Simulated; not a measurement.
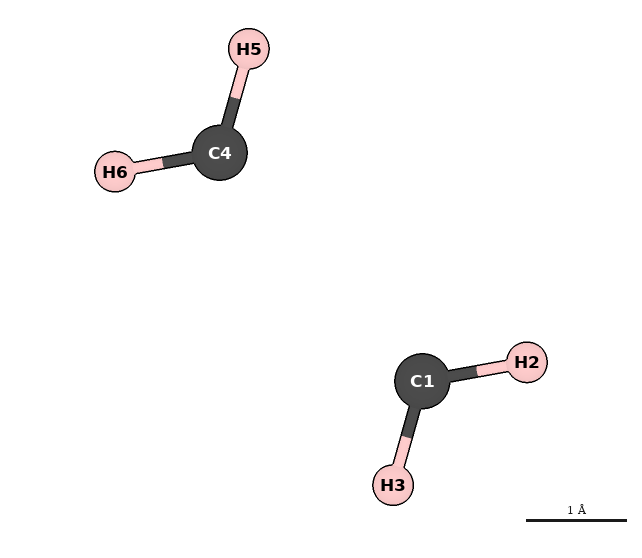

Source: calculation with the program.

The atoms are numbered. Geometry: a fixed input geometry, not necessarily a minimum.

What is the geometry at C1?

C1 has 2 neighbours (H2 at 1.09, H3 at 1.09 Å); the arrangement is bent.
